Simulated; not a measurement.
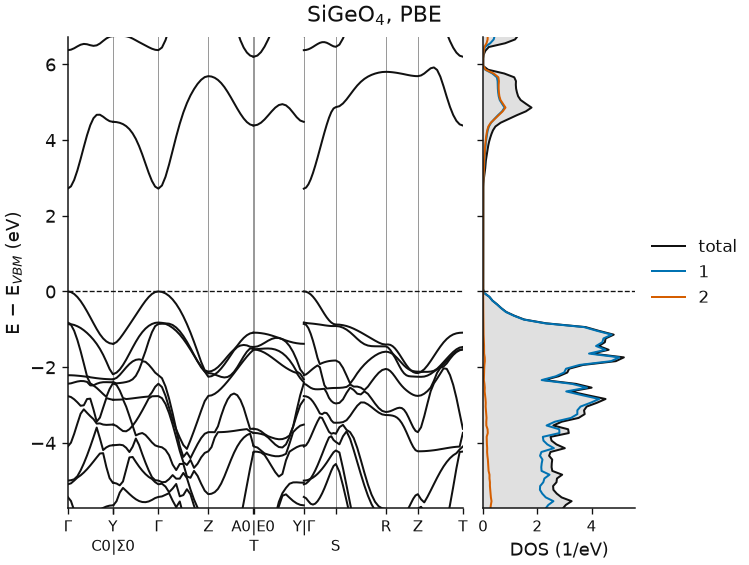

Band structure and density of states. Energies are counted from the top of the valence band. The partial curves are projected on Löwdin-orthogonalised atomic shells.

Structure: SiGeO₄, space group Cmmm (No. 65), 6 atoms in the cell.

Method: DFT PBE, scalar-relativistic, plane waves, PAW, no spin polarisation, 6×6×8 k mesh, Gaussian smearing of 0.02 eV.

> Assign each number in the legend. The candidates: Ge, O.

1 is O; 2 is Ge.

> What does the band structure say about the gap?

The bands leave a gap. The gap along this path is 2.72 eV and direct: both edges lie at Γ.

The structure is an invented one, so it need not be a known or stable phase.

Timing: the PBE single point behind this (6 atoms in its input) needed 68 s of wall time on one thread of Intel Xeon at 2.7 GHz, with a peak memory of 0.47 GiB. The host was shared, so the time is rough. The program was a development build.
